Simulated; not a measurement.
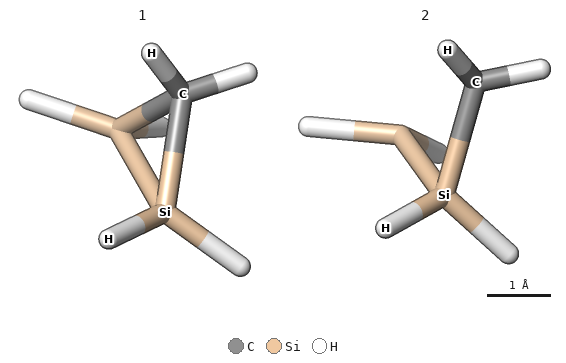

Two geometries of CH6Si2, drawn at one scale. One is the start of a relaxation, the other its converged end. A stick model, seen from a free direction.

These are results of an electronic-structure code, RKS PBE-D4/def2-SVP, not measurements. Set-up: force threshold 0.03 eV/Å; at most 250 steps.

**Which geometry has the lower energy?**

Structure 1 is the relaxed one. The largest moves after the best rigid fit, 0.44 Å, are those of H atoms. Largest moves by element: H 0.44 Å, Si 0.33 Å, C 0.33 Å. Near-neighbour distances that change, for instance: Si–Si 1.897 → 2.275 Å, C–Si 2.247 → 1.921 Å, H–Si 1.420 → 1.499 Å, C–H 1.060 → 1.106 Å. Among the angles between lasting bonds that change: C–Si–Si 72.6° → 53.7°, Si–Si–H 116.2° → 121.5°, Si–Si–H 117.1° → 121.5°. The energy falls by 2.643 eV in 5 geometry steps. The largest force component goes from 7 to 0.012 eV/Å. Cost: 8 s on 2 threads of Arm Neoverse V1, with other jobs on the host.
